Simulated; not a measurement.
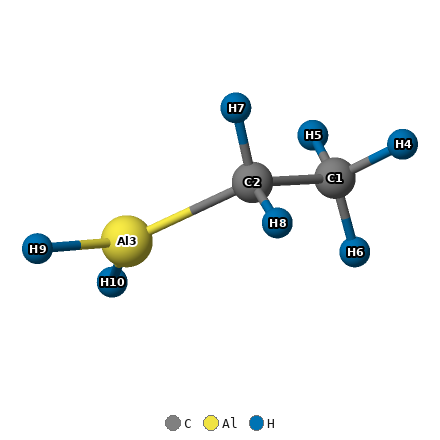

The system is C₂H₇Al (SMILES C[CH2][AlH2]) with the probe Li+; the picture shows it without the atoms that are moved over the map. 
- The probe is moved over a plane parallel to the molecule's main plane, 3.38 Å above it.
- The first coordinate is: x of the probe's Li atom; the second: y of the probe's Li atom.
- Nothing is relaxed (molecule and probe rigid).
- The scan uses a 21 × 17 grid.
- Points are written as (first, second).
- Energies: cm⁻¹, counted from molecule and probe far apart, each relaxed in its own basis (no counterpoise correction).
- All numbers below come from RKS PBE-D4/def2-TZVP.

Range: x of the probe's Li atom from −4.20 to 4.20 Å; y of the probe's Li atom from −3.36 to 3.36 Å.

Predict the map.

The lowest grid point is at (1.68 Å, −0.42 Å) [nearest 1 H at 2.58 Å], −1819 cm⁻¹ from molecule and probe far apart, each relaxed in its own basis (no counterpoise correction). A higher local minimum lies near (−2.10 Å, −2.94 Å) [nearest 1 H at 3.58 Å] (535 cm⁻¹ above the lowest at that grid point). The highest grid point, (−1.68 Å, −0.42 Å) [nearest 1 Al at 3.39 Å], lies 2172 cm⁻¹ above the lowest. On the interpolated surface the easiest way out of the lowest well to the well at about (−2.07 Å, −3.08 Å) passes a barrier of about 730 cm⁻¹. Fitted over the points near the minimum, the curvatures are about 0.046 and 0.096 eV/Å² along the soft and the stiff direction.

| y of the probe's Li atom ↓, x of the probe's Li atom → | −4.20 | −3.36 | −2.52 | −1.68 | −0.84 | 0.00 | 0.84 | 1.68 | 2.52 | 3.36 | 4.20 |
| --- | --- | --- | --- | --- | --- | --- | --- | --- | --- | --- | --- |
| 2.94 | −867 | −866 | −753 | −649 | −687 | −811 | −813 | −637 | −405 | −219 | −91 |
| 2.10 | −1149 | −1138 | −928 | −756 | −883 | −1183 | −1274 | −1054 | −725 | −443 | −236 |
| 1.26 | −1304 | −1200 | −790 | −490 | −718 | −1247 | −1533 | −1412 | −1082 | −723 | −416 |
| 0.42 | −1241 | −981 | −337 | 97 | −229 | −996 | −1558 | −1670 | −1416 | −989 | −581 |
| −0.42 | −1068 | −758 | −91 | 353 | 25 | −789 | −1523 | −1819 | −1610 | −1125 | −657 |
| −1.26 | −969 | −828 | −453 | −178 | −348 | −888 | −1482 | −1747 | −1530 | −1052 | −611 |
| −2.10 | −958 | −1048 | −1023 | −937 | −924 | −1073 | −1322 | −1414 | −1193 | −815 | −480 |
| −2.94 | −921 | −1122 | −1262 | −1269 | −1165 | −1067 | −1035 | −973 | −791 | −548 | −334 |

The table holds every second grid line.

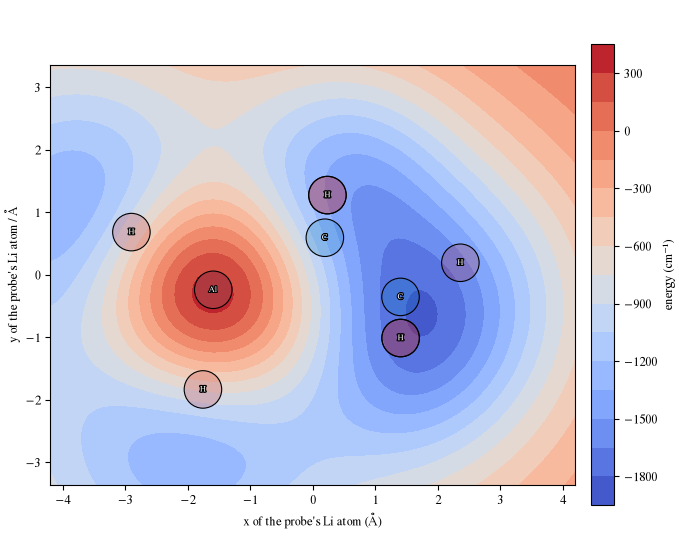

The picture shows filled contours, labelled circles for the molecule's atoms, projected on the plane. Between grid points the surface is interpolated.

Each point was launched as `dft run input.yaml --threads 1 --pin off --max-ram 2560MiB --backend cpu --events-out ev --progress --plain --runs-dir out`. The whole map (357 points run) took 29 min on 1 thread of Arm Neoverse V2, with other jobs on the host.
